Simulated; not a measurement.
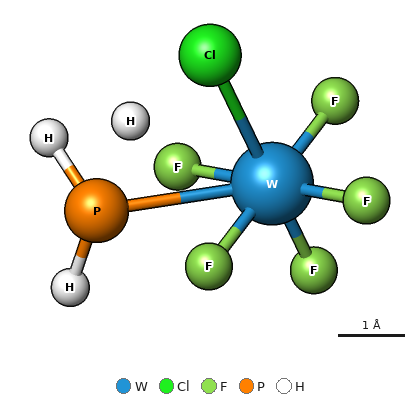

**Figure 1.** The input geometry (ball-and-stick view, seen at a tilt). Sticks mark near contacts. Bond lengths as drawn: Cl–W 2.74 Å, F–W 1.85 Å, H–P 1.42 Å and P–W 2.74 Å.

Geometry relaxation of WPH3ClF5 (part 1 of 2)

- system: WPH3ClF5
- method: RHF/def2-SVP

The input holds or restrains some coordinates. It belongs to a series of runs on one base structure; here: pulled along the bonds that form and break, towards end B.

The program's output
```
The last accepted step is kept in [file] (removed where the run ends without a failure and the disk answers)
Engine: dft, aarch64-unknown-linux-gnu
Functional definition: HF
  exchange = exact_x
  correlation = 0
1547 factors; integrals over basis functions are off by at most 5.0e-4 eV
mean field evaluation 1: about -37122.1971 eV, gradient 7.9e1 eV
mean field evaluation 2: about -37122.4794 eV, gradient 8.0e1 eV
mean field evaluation 4: about -37134.0429 eV, gradient 3.0e1 eV
mean field evaluation 8: about -37138.3841 eV, gradient 5.6e0 eV
mean field evaluation 16: about -37138.6737 eV, gradient 1.6e-1 eV
mean field evaluation 32: about -37138.3987 eV, gradient 9.9e-1 eV
mean field evaluation 64: about -37137.5315 eV, gradient 2.7e-1 eV
mean field evaluation 96: about -37137.9823 eV, gradient 2.1e0 eV
mean field evaluation 128: about -37137.5205 eV, gradient 1.1e-1 eV
mean field evaluation 160: about -37137.5217 eV, gradient 1.9e-1 eV
mean field evaluation 192: about -37126.5631 eV, gradient 4.8e1 eV
mean field evaluation 224: about -37138.6737 eV, gradient 2.3e-2 eV
mean field evaluation 256: about -37136.8053 eV, gradient 7.2e0 eV
mean field -37138.67382991 eV, -1364.8210897520 hartree, gradient 5.6e-5 eV, S^2 0.000000; 2 other end points of the search recorded, 0 dependent functions left out
the calculation of the forces begins
reference -37138.67382991 eV, -1364.8210897520 hartree; 47, 47 occupied and 106, 106 virtual orbitals, 1547 factors
relax step   1: F+E_penalty+E_count = -37138.67382991 eV  Δ(F+E_penalty+E_count) = +0.000e0 eV  max|allowed force component| = 6.056e0 eV/Å  E_restraint = 25.95724934 eV  max|allowed force component, restraints' pulls added| = 2.544e1 eV/Å  Δτ_max = 0.0000 Å  (320 SCF iters, accepted)
  distance W 0 - P 7 = 2.7400 Å
  distance H 10 - Cl 1 = 1.6319 Å
  distance W 0 - Cl 1 = 2.7400 Å
  distance H 10 - P 7 = 1.6984 Å
these checks for a lower state are left out or cut short: starts, cluster_reference, orbital_swaps, neighbouring_geometries, increment
1547 factors; integrals over basis functions are off by at most 3.7e-4 eV
mean field -37139.10961447 eV, -1364.8371045391 hartree, gradient 3.6e-5 eV, S^2 0.000000; 0 other end points of the search recorded, 0 dependent functions left out
[... from here on the field's lines of each further geometry are left out, up to the last ...]
relax step   2: F+E_penalty+E_count = -37139.10961447 eV  Δ(F+E_penalty+E_count) = -4.358e-1 eV  max|allowed force component| = 6.395e0 eV/Å  E_restraint = 13.16908470 eV  max|allowed force component, restraints' pulls added| = 1.833e1 eV/Å  Δτ_max = 0.1948 Å  (85 SCF iters, accepted)
relax step   3: F+E_penalty+E_count = -37139.61694245 eV  Δ(F+E_penalty+E_count) = -5.073e-1 eV  max|allowed force component| = 6.584e0 eV/Å  E_restraint = 5.92140922 eV  max|allowed force component, restraints' pulls added| = 1.135e1 eV/Å  Δτ_max = 0.1947 Å  (80 SCF iters, accepted)
relax step   4: F+E_penalty+E_count = -37140.52777158 eV  Δ(F+E_penalty+E_count) = -9.108e-1 eV  max|allowed force component| = 5.724e0 eV/Å  E_restraint = 1.93628658 eV  max|allowed force component, restraints' pulls added| = 6.057e0 eV/Å  Δτ_max = 0.1945 Å  (88 SCF iters, accepted)
relax step   5: F+E_penalty+E_count = -37141.85623704 eV  Δ(F+E_penalty+E_count) = -1.328e0 eV  max|allowed force component| = 5.012e0 eV/Å  E_restraint = 0.65262631 eV  max|allowed force component, restraints' pulls added| = 2.171e0 eV/Å  Δτ_max = 0.1953 Å  (86 SCF iters, accepted)
relax step   6: F+E_penalty+E_count = -37142.65890501 eV  Δ(F+E_penalty+E_count) = -8.027e-1 eV  max|allowed force component| = 4.344e0 eV/Å  E_restraint = 0.46513016 eV  max|allowed force component, restraints' pulls added| = 8.831e-1 eV/Å  Δτ_max = 0.1965 Å  (85 SCF iters, accepted)
relax step   7: F+E_penalty+E_count = -37142.90313920 eV  Δ(F+E_penalty+E_count) = -2.442e-1 eV  max|allowed force component| = 3.679e0 eV/Å  E_restraint = 0.36390233 eV  max|allowed force component, restraints' pulls added| = 7.869e-1 eV/Å  Δτ_max = 0.1996 Å  (83 SCF iters, accepted)
relax step   8: F+E_penalty+E_count = -37143.04544345 eV  Δ(F+E_penalty+E_count) = -1.423e-1 eV  max|allowed force component| = 3.391e0 eV/Å  E_restraint = 0.32957182 eV  max|allowed force component, restraints' pulls added| = 1.258e0 eV/Å  Δτ_max = 0.1927 Å  (86 SCF iters, accepted)
relax step   9: F+E_penalty+E_count = -37143.12014925 eV  Δ(F+E_penalty+E_count) = -7.471e-2 eV  max|allowed force component| = 3.566e0 eV/Å  E_restraint = 0.26743700 eV  max|allowed force component, restraints' pulls added| = 8.066e-1 eV/Å  Δτ_max = 0.1927 Å  (79 SCF iters, accepted)
relax step  10: F+E_penalty+E_count = -37143.12357983 eV  Δ(F+E_penalty+E_count) = -3.431e-3 eV  max|allowed force component| = 3.156e0 eV/Å  E_restraint = 0.19951650 eV  max|allowed force component, restraints' pulls added| = 1.191e0 eV/Å  Δτ_max = 0.1945 Å  (81 SCF iters, accepted)
relax step  11: F+E_penalty+E_count = -37143.08803655 eV  Δ(F+E_penalty+E_count) = +3.554e-2 eV  max|allowed force component| = 3.009e0 eV/Å  E_restraint = 0.17754781 eV  max|allowed force component, restraints' pulls added| = 2.944e0 eV/Å  Δτ_max = 0.1903 Å  (74 SCF iters, rejected (line search))
relax step  12: F+E_penalty+E_count = -37143.20519700 eV  Δ(F+E_penalty+E_count) = -8.162e-2 eV  max|allowed force component| = 2.949e0 eV/Å  E_restraint = 0.21590078 eV  max|allowed force component, restraints' pulls added| = 3.848e-1 eV/Å  Δτ_max = 0.0949 Å  (81 SCF iters, accepted)
relax step  13: F+E_penalty+E_count = -37143.23038469 eV  Δ(F+E_penalty+E_count) = -2.519e-2 eV  max|allowed force component| = 2.699e0 eV/Å  E_restraint = 0.21443152 eV  max|allowed force component, restraints' pulls added| = 2.926e-1 eV/Å  Δτ_max = 0.1000 Å  (78 SCF iters, accepted)
relax step  14: F+E_penalty+E_count = -37143.18440981 eV  Δ(F+E_penalty+E_count) = +4.597e-2 eV  max|allowed force component| = 2.909e0 eV/Å  E_restraint = 0.18368444 eV  max|allowed force component, restraints' pulls added| = 9.768e-1 eV/Å  Δτ_max = 0.1497 Å  (80 SCF iters, rejected (line search))
relax step  15: F+E_penalty+E_count = -37143.24952824 eV  Δ(F+E_penalty+E_count) = -1.914e-2 eV  max|allowed force component| = 2.740e0 eV/Å  E_restraint = 0.21442515 eV  max|allowed force component, restraints' pulls added| = 2.798e-1 eV/Å  Δτ_max = 0.0749 Å  (80 SCF iters, accepted)
relax step  16: F+E_penalty+E_count = -37143.25783260 eV  Δ(F+E_penalty+E_count) = -8.304e-3 eV  max|allowed force component| = 2.839e0 eV/Å  E_restraint = 0.20740489 eV  max|allowed force component, restraints' pulls added| = 4.148e-1 eV/Å  Δτ_max = 0.0743 Å  (73 SCF iters, accepted)
relax step  17: F+E_penalty+E_count = -37143.27367300 eV  Δ(F+E_penalty+E_count) = -1.584e-2 eV  max|allowed force component| = 2.854e0 eV/Å  E_restraint = 0.21134707 eV  max|allowed force component, restraints' pulls added| = 2.435e-1 eV/Å  Δτ_max = 0.1125 Å  (75 SCF iters, accepted)
relax step  18: F+E_penalty+E_count = -37143.28469387 eV  Δ(F+E_penalty+E_count) = -1.102e-2 eV  max|allowed force component| = 2.917e0 eV/Å  E_restraint = 0.22180446 eV  max|allowed force component, restraints' pulls added| = 4.617e-1 eV/Å  Δτ_max = 0.1553 Å  (74 SCF iters, accepted)
relax step  19: F+E_penalty+E_count = -37143.28497151 eV  Δ(F+E_penalty+E_count) = -2.776e-4 eV  max|allowed force component| = 2.939e0 eV/Å  E_restraint = 0.22608663 eV  max|allowed force component, restraints' pulls added| = 5.268e-1 eV/Å  Δτ_max = 0.2000 Å  (79 SCF iters, rejected (line search))
relax step  20: F+E_penalty+E_count = -37143.29612770 eV  Δ(F+E_penalty+E_count) = -1.143e-2 eV  max|allowed force component| = 2.914e0 eV/Å  E_restraint = 0.21303797 eV  max|allowed force component, restraints' pulls added| = 3.174e-1 eV/Å  Δτ_max = 0.0999 Å  (76 SCF iters, accepted)
relax step  21: F+E_penalty+E_count = -37143.29691992 eV  Δ(F+E_penalty+E_count) = -7.922e-4 eV  max|allowed force component| = 2.927e0 eV/Å  E_restraint = 0.21359324 eV  max|allowed force component, restraints' pulls added| = 5.771e-1 eV/Å  Δτ_max = 0.0995 Å  (76 SCF iters, accepted)
relax step  22: F+E_penalty+E_count = -37143.30148725 eV  Δ(F+E_penalty+E_count) = -4.567e-3 eV  max|allowed force component| = 2.920e0 eV/Å  E_restraint = 0.21795871 eV  max|allowed force component, restraints' pulls added| = 4.002e-1 eV/Å  Δτ_max = 0.0416 Å  (77 SCF iters, accepted)
the calculation of the forces begins
reference -37143.31413825 eV, -1364.9916179381 hartree; 47, 47 occupied and 106, 106 virtual orbitals, 1551 factors
relax step  23: F+E_penalty+E_count = -37143.31413825 eV  Δ(F+E_penalty+E_count) = -1.265e-2 eV  max|allowed force component| = 2.948e0 eV/Å  E_restraint = 0.22704016 eV  max|allowed force component, restraints' pulls added| = 7.763e-2 eV/Å  Δτ_max = 0.0551 Å  (79 SCF iters, accepted)
  distance W 0 - P 7 = 2.5528 Å
  distance H 10 - Cl 1 = 1.3218 Å
  distance W 0 - Cl 1 = 3.5947 Å
  distance H 10 - P 7 = 2.6285 Å
1551 factors; integrals over basis functions are off by at most 1.1e-3 eV
mean field evaluation 480: about -37142.7285 eV, gradient 7.0e0 eV
mean field evaluation 512: about -37140.7930 eV, gradient 1.0e0 eV
mean field evaluation 544: about -37143.3124 eV, gradient 2.4e-1 eV
```

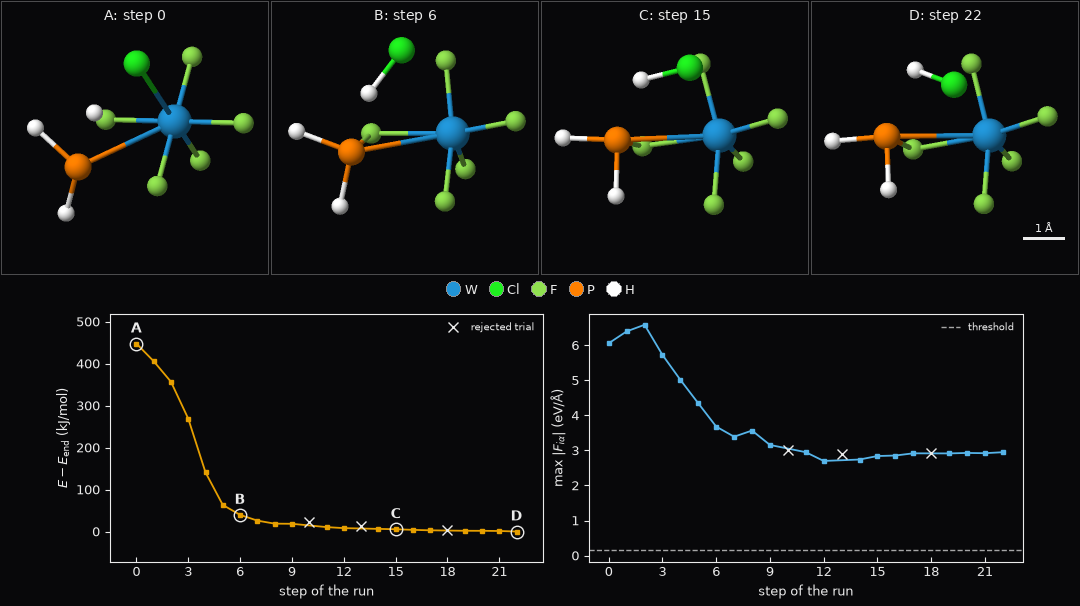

**Figure 2.** Frames of the restrained relaxation (ball-and-stick view, seen at a tilt) above the curves, on which the letters mark them (the first geometry is step 0 here and step 1 in the log).

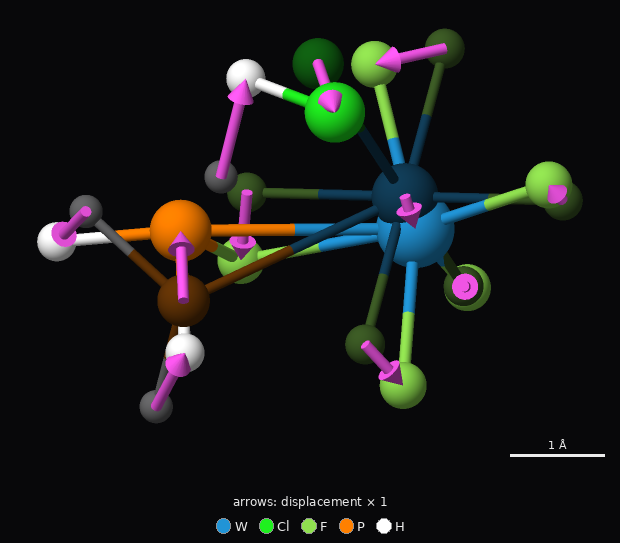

**Figure 3.** Start (faint) and end (solid) with the displacements as pink arrows, at true length (ball-and-stick view, seen at a tilt). The two geometries are laid on each other by the best rigid fit. Over 22 geometry steps the energy falls by 447.7 kJ/mol. The largest force component goes from 6.1 to 2.9 eV/Å. The line search rejected the trial steps at points 10, 13, 18 (counted from 0) and went back. H11 moves most after the best rigid fit: 1.17 Å. Largest moves by element: H 1.17 Å, Cl 1.08 Å, P 0.91 Å, F 0.87 Å, W 0.40 Å. Distances before and after: W1–Cl2 2.740 → 3.595 Å, F3–P8 2.066 → 1.691 Å, W1–F3 1.850 → 2.169 Å, Cl2–H11 1.632 → 1.322 Å. Bonds break: W1–Cl2 (2.74 → 3.59 Å). Among the angles that change: F6–W1–P8 133.2° → 79.2°, W1–P8–H9 109.5° → 148.4°, F4–W1–P8 46.8° → 81.2°. (Atoms are counted from 1 in the order of the input.)

```
mean field -37143.31413825 eV, -1364.9916179381 hartree, gradient 2.2e-5 eV, S^2 0.000000; 1 other end points of the search recorded, 0 dependent functions left out
the calculation of the forces begins
reference -37143.31413825 eV, -1364.9916179381 hartree; 47, 47 occupied and 106, 106 virtual orbitals, 1551 factors
Total energy: -37143.31413825 eV, -1364.9916179381 hartree
Atom 0 at    -0.033793     0.188111    -0.356178 Å, force    -2.783494    -1.099423    -1.829013 eV/Å
Atom 1 at    -0.559168     0.807196     3.145629 Å, force     1.317950    -0.502328    -0.028177 eV/Å
Atom 2 at     2.088859     0.437528    -0.727887 Å, force    -0.008579     0.006379     0.020341 eV/Å
Atom 3 at    -0.287661     2.009638    -0.558476 Å, force    -0.005166    -0.029380    -0.005908 eV/Å
Atom 4 at    -1.782316    -0.040963     0.282499 Å, force     0.015706     0.004814     0.013302 eV/Å
Atom 5 at     0.562489    -1.380778     0.411706 Å, force    -0.010323    -0.008396     0.023905 eV/Å
Atom 6 at     0.129382    -0.164325    -2.185937 Å, force     0.007978     0.009067     0.006406 eV/Å
Atom 7 at     2.052899     1.012780     0.861340 Å, force     2.948219     1.177991     1.352656 eV/Å
Atom 8 at     3.461434     1.199069     0.857726 Å, force    -0.009996     0.005167     0.008464 eV/Å
Atom 9 at     1.763423     2.353843     0.574079 Å, force     0.005310    -0.025916     0.031444 eV/Å
Atom 10 at     0.666552     0.337502     2.989999 Å, force    -1.477606     0.462023     0.406582 eV/Å
Dipole moment:     0.887143     0.334401     0.580411 e Å
```

Trajectory as extended XYZ (Å, eV, eV/Å), 20 of the 23 frames kept, from step=1 to step=23
```
11
Properties=species:S:1:pos:R:3:forces:R:3 step=1 energy=-37138.67383
W     0.0000    0.0000    0.0000   -6.0562  -5.4204   1.1076
Cl    0.0000    0.0000    2.7400    1.6046   1.3597  -0.9549
F     1.8500    0.0000    0.0000    5.1291   0.1506  -0.9967
F     0.0000    1.8500    0.0000   -1.1606   4.9170  -2.0986
F    -1.8500    0.0000    0.0000   -0.7835   0.9003   0.5988
F     0.0000   -1.8500    0.0000    0.9230  -1.1281   0.4484
F     0.0000    0.0000   -1.8500    0.6868   0.6088  -1.0365
P     1.8007    1.8758    0.8640    1.3597  -0.2576   2.6827
H     2.8278    1.2389    1.6094    1.3231   0.2910  -1.4363
H     2.3703    2.5373   -0.2560   -0.1584  -0.5385   0.4509
H     1.0633    1.1076    2.1871   -2.8676  -0.8827   1.2345
11
Properties=species:S:1:pos:R:3:forces:R:3 step=2 energy=-37139.10961
W     0.0062    0.0108   -0.0963   -6.3952  -5.3320   3.6454
Cl    0.0232    0.0214    2.8926    2.0953   2.0167  -1.5558
F     1.8874   -0.0017   -0.0150    4.3033   0.8670  -0.7264
F    -0.0102    1.8868   -0.0238   -1.7469   3.4206  -2.4957
F    -1.8538    0.0085    0.0028   -0.6322   0.7629   0.4333
F     0.0087   -1.8550    0.0016    0.8566  -0.4635   0.3951
F     0.0063    0.0056   -1.8817    0.8906   0.7647  -3.7311
P     1.8223    1.8773    0.7669    1.3711  -0.6104   5.1475
H     2.8350    1.2456    1.5902    0.9899   0.4731  -1.7153
H     2.3773    2.5411   -0.2693    0.9443  -0.0326  -1.2639
H     0.9597    1.0191    2.3263   -2.6767  -1.8664   1.8670
11
Properties=species:S:1:pos:R:3:forces:R:3 step=3 energy=-37139.61694
W     0.0021    0.0196   -0.1654   -5.9419  -4.9062   3.8602
Cl    0.0430    0.0411    3.0265    0.9853   0.9218  -0.9797
F     1.9268    0.0120   -0.0231    3.1580   1.3373  -0.7410
F    -0.0353    1.9152   -0.0571   -2.2654   2.1753  -2.6455
F    -1.8618    0.0163    0.0067   -0.4992   0.4975   0.3165
F     0.0188   -1.8552    0.0063    0.7090   0.2248   0.4673
F     0.0194    0.0168   -1.9370    0.9945   0.8623  -4.1901
P     1.8344    1.8639    0.6873    1.7657  -1.3593   6.5838
H     2.8448    1.2522    1.5667    0.7846   0.7861  -1.7888
H     2.3968    2.5418   -0.2960    1.5834   0.3457  -2.1502
H     0.8730    0.9360    2.4796   -1.2739  -0.8855   1.2675
11
Properties=species:S:1:pos:R:3:forces:R:3 step=4 energy=-37140.52777
W    -0.0080    0.0352   -0.2120   -5.5010  -3.9686   1.4658
Cl    0.0319    0.0232    3.2013    0.0951   0.0142  -0.3745
F     1.9808    0.0435   -0.0557    1.8497   1.4771  -0.8799
F    -0.1047    1.9489   -0.1369   -2.1971   0.7733  -2.2893
F    -1.8747    0.0252    0.0133   -0.2354   0.2202   0.2039
F     0.0393   -1.8363    0.0249    0.6311   0.9060   0.5408
F     0.0542    0.0475   -2.0197    0.9215   0.7398  -2.1776
P     1.8273    1.7935    0.6351    3.0419  -1.1345   5.7237
H     2.8774    1.2731    1.5194    0.5275   0.9331  -1.4223
H     2.4307    2.5220   -0.3306    1.0992  -0.0022  -1.3242
H     0.8078    0.8840    2.6553   -0.2325   0.0415   0.5337
11
Properties=species:S:1:pos:R:3:forces:R:3 step=6 energy=-37142.65890
W    -0.1302    0.1189   -0.2541   -3.7415  -2.3519  -2.9104
Cl   -0.0186   -0.1088    3.3452    0.9176   1.4826  -0.6312
F     2.0948    0.1665   -0.3079   -0.3438  -0.0028  -0.0280
F    -0.3495    1.9649   -0.3798   -0.1999   0.3286  -0.1270
F    -2.0046    0.0125    0.0468    0.4376  -0.1078   0.2768
F     0.1634   -1.6477    0.1714    0.1765   0.2139   0.2861
F     0.2130    0.0999   -2.1232    0.0869  -0.1094   0.6044
P     1.8831    1.4888    0.6822    4.3435   2.0852   1.9094
H     3.1165    1.3073    1.4116   -0.3931   0.0123  -0.5207
H     2.4150    2.3884   -0.2810   -0.2328  -0.1099   0.3813
H     0.6791    0.9689    2.9835   -1.0511  -1.4408   0.7593
11
Properties=species:S:1:pos:R:3:forces:R:3 step=7 energy=-37142.90314
W    -0.1265    0.1463   -0.3332   -3.3485  -2.1967  -2.8125
Cl   -0.0318   -0.0993    3.2571    0.7388   1.3870  -0.1510
F     2.0742    0.1801   -0.3974   -0.0785  -0.1293  -0.1089
F    -0.3408    1.9965   -0.4615    0.0324   0.0737  -0.1309
F    -1.9575    0.0121    0.1373    0.4239  -0.0372   0.1632
F     0.2532   -1.5479    0.2895    0.0412   0.3374   0.1975
F     0.2356    0.0783   -2.1828   -0.1562  -0.0040   0.4373
P     1.8798    1.3769    0.7434    3.6792   2.1102   2.1437
H     3.1722    1.1898    1.3491   -0.2607   0.0273  -0.5201
H     2.2616    2.4020   -0.1541   -0.0993  -0.1280   0.3030
H     0.6420    1.0247    3.0471   -0.9723  -1.4404   0.4786
```

The run behind this (11 atoms in its input) took 89 s on 4 threads of Arm Neoverse V1, with a peak memory of 0.56 GiB. Launch command: `dft run input.yaml --threads 4 --pin off --max-ram 5120MiB --backend cpu --events-out ev --progress --plain --runs-dir out`. The host was shared, and the program was a development build.
